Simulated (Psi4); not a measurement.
**C2H6S2 (1,2-ethanedithiol) at TPSS/cc-pVDZ**

What is the vertical ionisation energy of C2H6S2 (1,2-ethanedithiol) at TPSS/cc-pVDZ? Input form: a Python script.

The calculation is run with Psi4 1.11.

## Step 1: The system as given

C2H6S2 has 10 atoms, charge 0, and is taken as a singlet. As SMILES, `SCCS`. Geometry: relaxed at PBE0-D4/def2-TZVP. This is one conformer, not always the lowest.

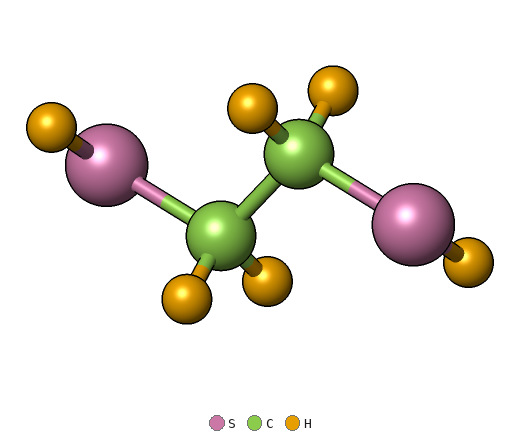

The structure, seen from a chosen angle (sulfur pink, carbon green, hydrogen amber).

## Step 2: The energy at TPSS/cc-pVDZ

c2h6s2.xyz

```xyz
10
C2H6S2
S      1.845640    -1.009210     0.713940
C      0.362480    -0.615570    -0.250950
C     -0.362480     0.615570     0.250950
S     -1.845640     1.009210    -0.713940
H      2.563000     0.065170     0.347500
H     -0.272900    -1.498880    -0.152200
H      0.615020    -0.517720    -1.307180
H     -0.615020     0.517720     1.307180
H      0.272900     1.498880     0.152200
H     -2.563000    -0.065170    -0.347500
```

job.py

```python
import psi4

psi4.set_memory('2200 MB')
psi4.set_num_threads(1)
psi4.core.set_output_file('c2h6s2.out', False)

with open('c2h6s2.xyz') as f:
    atoms = ''.join(f.readlines()[2:])
m = psi4.geometry('0 1\n' + atoms + 'symmetry c1\nno_reorient\nno_com')

options = {'basis': 'cc-pVDZ', 'puream': True, 'e_convergence': 1e-09, 'd_convergence': 1e-08, 'scf_type': 'pk', 'dft_radial_points': 99, 'dft_spherical_points': 590}
psi4.set_options(options)

energy_value, wavefunction = psi4.energy('tpss', return_wfn=True)
psi4.oeprop(wavefunction, 'WIBERG_LOWDIN_INDICES', 'MULLIKEN_CHARGES', 'DIPOLE', title='TPSS')
print(f'tpss energy: {energy_value:.10f} Eh')
```

Run with:

```
python job.py
```

c2h6s2.out:

```text
[...]
  Running in c1 symmetry.
[...]
  Nuclear repulsion =  202.750623496784669
[...]
  Multiplicity = 1
[...]
  Nalpha       = 25
  Nbeta        = 25
[...]
    Number of basis functions: 94
[...]
   @RKS iter   1:  -875.94645314708373    4.66229e-02   8.02795e-03 ADIIS/DIIS
[...]
   @RKS iter  11:  -876.26680153365214   -1.70530e-12   3.81024e-09 DIIS
[...]
    Orbital Energies [Eh]
    ---------------------
    Doubly Occupied:
       1A    -88.371887     2A    -88.371887     3A    -10.040335
       4A    -10.040229     5A     -7.739590     6A     -7.739571
       7A     -5.721748     8A     -5.721748     9A     -5.717537
      10A     -5.717536    11A     -5.709328    12A     -5.709328
      13A     -0.772397    14A     -0.705264    15A     -0.617795
      16A     -0.563309    17A     -0.450943    18A     -0.402181
      19A     -0.390987    20A     -0.367004    21A     -0.331277
      22A     -0.320789    23A     -0.288687    24A     -0.215301
      25A     -0.207417
[...]
  @RKS Final Energy:  -876.26680153365214
   => Energetics <=
    Nuclear Repulsion Energy =            202.7506234967846694
    One-Electron Energy =               -1609.5450005582908943
    Two-Electron Energy =                 595.0921671512118110
    DFT Exchange-Correlation Energy =     -64.5645916233578703
    Empirical Dispersion Energy =           0.0000000000000000
    VV10 Nonlocal Energy =                  0.0000000000000000
    Total Energy =                       -876.2668015336521421
[...]
 Multipole Moments:
 ------------------------------------------------------------------------------------
     Multipole            Electronic (a.u.)      Nuclear  (a.u.)        Total (a.u.)
 ------------------------------------------------------------------------------------
 L = 1.  Multiply by 2.5417464519 to convert [e a0] to [Debye]
 Dipole X            :          0.0000000            0.0000000            0.0000000
 Dipole Y            :         -0.0000000           -0.0000000           -0.0000000
 Dipole Z            :         -0.0000000            0.0000000           -0.0000000
 Magnitude           :                                                    0.0000000
[...]
  Mulliken Charges: (a.u.)
   Center  Symbol    Alpha    Beta     Spin     Total
       1     S     8.05664  8.05664  0.00000 -0.11328
       2     C     3.05097  3.05097  0.00000 -0.10193
       3     C     3.05097  3.05097  0.00000 -0.10193
       4     S     8.05664  8.05664  0.00000 -0.11328
       5     H     0.45940  0.45940  0.00000  0.08120
       6     H     0.46695  0.46695  0.00000  0.06611
       7     H     0.46605  0.46605  0.00000  0.06790
       8     H     0.46605  0.46605  0.00000  0.06790
       9     H     0.46695  0.46695  0.00000  0.06611
      10     H     0.45940  0.45940  0.00000  0.08120
[...]
```

Standard output:

```text
tpss energy: -876.2668015337 Eh
```

Run time: 71 s. Hardware: 1 thread of AMD EPYC 7B13 (Zen 3), shared host; peak memory 1.3 GiB.

## Step 3: The doublet cation: energy and gradient at UTPSS/cc-pVDZ

c2h6s2.xyz is that of step 2.

calc.py

```python
import psi4

psi4.set_memory(2200000000)
psi4.set_num_threads(1)
psi4.core.set_output_file('c2h6s2.out', False)

with open('c2h6s2.xyz') as f:
    atoms = ''.join(f.readlines()[2:])
m = psi4.geometry('1 2\n' + atoms + 'symmetry c1\nno_reorient\nno_com')

options = {'reference': 'uks', 'puream': True, 'e_convergence': 1e-09, 'd_convergence': 1e-08, 'scf_type': 'pk', 'dft_radial_points': 99, 'dft_spherical_points': 590, 'maxiter': 100}
psi4.set_options(options)

E, wfn = psi4.gradient('tpss/cc-pVDZ', return_wfn=True)
psi4.oeprop(wfn, 'WIBERG_LOWDIN_INDICES', 'MULLIKEN_CHARGES', 'DIPOLE', title='TPSS')
print('gradient / Eh bohr^-1')
print(E.np.round(6))
print(f'energy = {wfn.energy():.10f} Eh')
```

Run with:

```
python calc.py
```

c2h6s2.out, shortened:

```text
[...]
  Running in c1 symmetry.
[...]
  Nuclear repulsion =  202.750623496784669
[...]
  Multiplicity = 2
[...]
  Nalpha       = 25
  Nbeta        = 24
[...]
    Number of basis functions: 94
[...]
   @UKS iter   1:  -875.69731702120964    2.95759e-01   7.37636e-03 ADIIS/DIIS
[...]
   @UKS iter  14:  -875.95535056081394   -1.13687e-12   5.80945e-09 DIIS
[...]
   @S^2 Observed:                7.524900857E-01
[...]
  @UKS Final Energy:  -875.95535056081394
   => Energetics <=
    Nuclear Repulsion Energy =            202.7506234967846694
    One-Electron Energy =               -1598.1902358871109300
    Two-Electron Energy =                 583.7303535389851277
    DFT Exchange-Correlation Energy =     -64.2460917094729211
    Empirical Dispersion Energy =           0.0000000000000000
    VV10 Nonlocal Energy =                  0.0000000000000000
    Total Energy =                       -875.9553505608139403
  UHF NO Occupations:
  HONO-2 :   23  A 1.9997163
  HONO-1 :   24  A 1.9994725
[...]
  -Total Gradient:
     Atom            X                  Y                   Z
    ------   -----------------  -----------------  -----------------
       1        0.003597531389     0.008582372332    -0.004662386013
       2       -0.004821027303     0.022068670852     0.007553020156
       3        0.004821027316    -0.022068670866    -0.007553020158
       4       -0.003597531395    -0.008582372315     0.004662386002
       5       -0.007717865886    -0.008874034393     0.003766986173
       6        0.002694779520     0.007376020185    -0.001500411016
       7       -0.005755499482    -0.002132495633     0.006523833153
       8        0.005755499480     0.002132495633    -0.006523833143
       9       -0.002694779517    -0.007376020179     0.001500411016
      10        0.007717865879     0.008874034382    -0.003766986169
[...]
 Multipole Moments:
[...]
```

On the terminal:

```text
gradient / Eh bohr^-1
[[ 0.003598  0.008582 -0.004662]
 [-0.004821  0.022069  0.007553]
 [ 0.004821 -0.022069 -0.007553]
 [-0.003598 -0.008582  0.004662]
 [-0.007718 -0.008874  0.003767]
 [ 0.002695  0.007376 -0.0015  ]
 [-0.005755 -0.002132  0.006524]
 [ 0.005755  0.002132 -0.006524]
 [-0.002695 -0.007376  0.0015  ]
 [ 0.007718  0.008874 -0.003767]]
energy = -875.9553505608 Eh
```

Run time: 2.8 min. Hardware: 1 thread of AMD EPYC 7B13 (Zen 3), shared host; peak memory 1.3 GiB.

## Step 4: Results

Level: TPSS/cc-pVDZ.

| quantity | value |
| --- | --- |
| singlet C2H6S2: total energy | -876.26680 Eh |
| singlet C2H6S2: dipole moment | 0.00 D |
| singlet C2H6S2: HOMO energy | -5.64 eV |
| singlet C2H6S2: LUMO energy | -0.04 eV |
| singlet C2H6S2: HOMO–LUMO gap | 5.60 eV |
| doublet cation: total energy | -875.95535 Eh |
| doublet cation: HOMO energy (highest over α and β) | -11.57 eV |
| doublet cation: LUMO energy (lowest over α and β) | -11.30 eV |
| doublet cation: ⟨S²⟩ | 0.752 |
| doublet cation: largest force on an atom | 1.225 eV/Å |
| vertical ionisation energy (to the doublet cation) | 8.475 eV |

The vertical ionisation energy comes to 8.48 eV (818 kJ/mol). −ε(HOMO) before ionisation, 5.64 eV, is 2.83 eV below this ionisation energy. Mulliken charges (doublet cation) run from -0.16 on C2 to +0.25 on S1; they depend strongly on the basis.
